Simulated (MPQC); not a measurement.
# C2H3F (SMILES C[C]F) at 3 levels

Aim: a comparison of 3 runs (ROHF/MIDI (Huzinaga), OPT1/3-21++G, ZAPT2/aug-pcseg-1) of C2H3F. 

Program for the calculation: MPQC 2.3.1.

4 further runs of the same task are left out: 1 that didn't finish, 3 set aside as unsound or not needed.

## 1. The system as given

C2H3F: 6 atoms, total charge 0, spin state triplet. SMILES: `C[C]F`. Geometry: relaxed at GFN2-xTB.

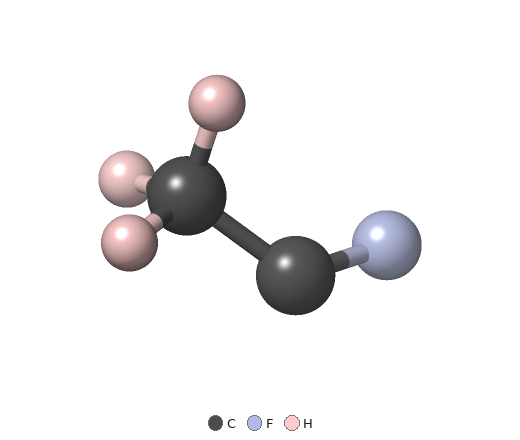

The structure, seen from a chosen angle (carbon dark grey, fluorine light blue, hydrogen pink).

## 2. Energy and gradient at ROHF/MIDI (Huzinaga) (run 1)

File job.in:

```
% emacs should use -*- KeyVal -*- mode
molecule<Molecule>: (
  symmetry = c1
  unit = angstrom
  { atoms geometry } = {
    C  [ -0.329570 0.235100 -0.209810 ]
    C  [ 0.279200 -0.894820 0.477170 ]
    F  [ 1.542650 -0.935780 0.909790 ]
    H  [ -1.370740 0.003860 -0.424550 ]
    H  [ 0.177520 0.448790 -1.161080 ]
    H  [ -0.299060 1.142850 0.408490 ]
  }
)
basis<GaussianBasisSet>: (
  name = "MIDI (Huzinaga)"
  molecule = $:molecule
  puream = yes
)
mpqc: (
  checkpoint = no
  savestate = no
  restart = no
  do_energy = yes
  do_gradient = yes
  optimize = no
  mole<HSOSHF>: (
    molecule = $:molecule
    basis = $:basis
    total_charge = 0
    multiplicity = 3
    memory = 1000000000
    print_evals = yes
    print_npa = yes
    maxiter = 80
    guess_wavefunction<HSOSHF>: (
      molecule = $:molecule
      total_charge = 0
      multiplicity = 3
      memory = 1000000000
      value_accuracy = 1e-3
      basis<GaussianBasisSet>: (
        name = "MINI (Huzinaga)"
        molecule = $:molecule
      )
    )
  )
)
```

Launch:

```sh
$ mpqc job.in > job.out
```

What it wrote:

```text
MPQC: Massively Parallel Quantum Chemistry
[...]
      HSOSSCF::init: total charge = 0
[...]
      iter     1 energy = -175.0723365047 delta = 4.40182e-01
[...]
  LUMO is    14   A =   0.234584
  total scf energy = -175.7716723891
[...]
Value of the MolecularEnergy: -175.7716723891
  Gradient of the MolecularEnergy:
      1    0.0043017674
      2   -0.0217054379
      3    0.0111192177
      4    0.0142124438
      5    0.0208750055
      6   -0.0044879225
      7   -0.0208299052
      8   -0.0018951445
      9   -0.0059449129
     10   -0.0019930801
     11   -0.0010231352
     12   -0.0002011327
[...]
      symmetry = c1
[...]
      nbasis = 33
[...]
```

Run time: 2.3 s. Hardware: 1 thread of Intel Xeon at 2.50GHz (Skylake/Cascade Lake), shared host.

## 3. A single-point energy at OPT1/3-21++G (run 2)

File mol.in:

```
molecule<Molecule>: (
   symmetry = c1
   unit = angstrom
   { atoms geometry } = {
      C  [ -0.329570     0.235100    -0.209810 ]
      C  [ 0.279200    -0.894820     0.477170 ]
      F  [ 1.542650    -0.935780     0.909790 ]
      H  [ -1.370740     0.003860    -0.424550 ]
      H  [ 0.177520     0.448790    -1.161080 ]
      H  [ -0.299060     1.142850     0.408490 ]
   }
)
basis<GaussianBasisSet>: (
   name = "3-21++G"
   molecule = $:molecule
   puream = yes
)
mpqc: (
   checkpoint = no
   savestate = no
   restart = no
   do_energy = yes
   do_gradient = no
   optimize = no
   mole<MBPT2>: (
      molecule = $:molecule
      basis = $:basis
      memory = 1000000000
      method = opt1
      nfzc = 3
      algorithm = v2
      reference<HSOSHF>: (
         molecule = $:molecule
         basis = $:basis
         total_charge = 0
         multiplicity = 3
         memory = 1000000000
         print_evals = yes
         maxiter = 100
         guess_wavefunction<ExtendedHuckelWfn>: (
            molecule = $:molecule
            total_charge = 0
            multiplicity = 3
            basis<GaussianBasisSet>: (
               name = "STO-3G"
               molecule = $:molecule
            )
         )
      )
   )
)
```

Launch:

```sh
$ mpqc mol.in > mol.out
```

What it wrote:

```text
MPQC: Massively Parallel Quantum Chemistry
[...]
  HSOSSCF::init: total charge = 0
[...]
  iter     1 energy = -166.1481629647 delta = 4.02469e-01
[...]
  LUMO is    14   A =   0.043225
  total scf energy = -175.8787950113
[...]
Value of the MolecularEnergy: -176.1613387351
[...]
        symmetry = c1
[...]
        nbasis = 48
[...]
```

Wall time 4.5 s (1 thread of Intel Xeon at 2.50GHz (Skylake/Cascade Lake), shared host).

## 4. The energy at ZAPT2/aug-pcseg-1 (run 3)

File run.in:

```
molecule<Molecule>: (
    symmetry = c1
    unit = angstrom
    { atoms geometry } = {
        C  [ -0.329570       0.235100      -0.209810 ]
        C  [ 0.279200      -0.894820       0.477170 ]
        F  [ 1.542650      -0.935780       0.909790 ]
        H  [ -1.370740       0.003860      -0.424550 ]
        H  [ 0.177520       0.448790      -1.161080 ]
        H  [ -0.299060       1.142850       0.408490 ]
    }
)
basis<GaussianBasisSet>: (
    name = "aug-pcseg-1"
    molecule = $:molecule
    basisdir = "."
    puream = yes
)
mpqc: (
    checkpoint = no
    savestate = no
    restart = no
    do_energy = yes
    do_gradient = no
    optimize = no
    mole<MBPT2>: (
        molecule = $:molecule
        basis = $:basis
        memory = 1000000000
        method = zapt
        nfzc = 3
        algorithm = v1
        reference<HSOSHF>: (
            molecule = $:molecule
            basis = $:basis
            total_charge = 0
            multiplicity = 3
            memory = 1000000000
            print_evals = yes
            maxiter = 60
            guess_wavefunction<HSOSHF>: (
                molecule = $:molecule
                total_charge = 0
                multiplicity = 3
                memory = 1000000000
                value_accuracy = 1e-3
                basis<GaussianBasisSet>: (
                    name = "STO-3G"
                    molecule = $:molecule
                )
            )
        )
    )
)
```

The basis set aug-pcseg-1 is read from a file made from the Basis Set Exchange's data (not shown).

Launch:

```sh
$ mpqc run.in > run.out
```

What it wrote:

```text
MPQC: Massively Parallel Quantum Chemistry
[...]
      HSOSSCF::init: total charge = 0
[...]
   npass  rest  nbasis  nshell  nfuncmax  ndocc  nsocc  nvir  nfzc  nfzv
[...]
      iter     1 energy = -173.7041106645 delta = 4.39198e-01
[...]
  LUMO is    14   A =   0.031976
  total scf energy = -176.7671314122
[...]
Value of the MolecularEnergy: -177.1935527400
[...]
        symmetry = c1
[...]
```

Run time: 94 s. Hardware: 1 thread of Intel Xeon at 2.50GHz (Skylake/Cascade Lake), shared host; peak memory 0.5 GiB.

## 5. Overview of the runs

```tsv
run	level	task	starting guess	energy (Eh)	wall time
1	ROHF/MIDI (Huzinaga)	gradient	MINI (Huzinaga)	-175.771672	2.3 s
2	OPT1/3-21++G	energy	huckel STO-3G	-176.161339	4.5 s
3	ZAPT2/aug-pcseg-1	energy	STO-3G	-177.193553	94 s
```

## 6. Summary of results

| quantity | value |
| --- | --- |
| run 3: total energy | -177.19355 Eh |
| run 3: correlation energy (3 core orbitals frozen) | -426.4 mEh |

All runs together took 1.7 min, the longest 94 s.
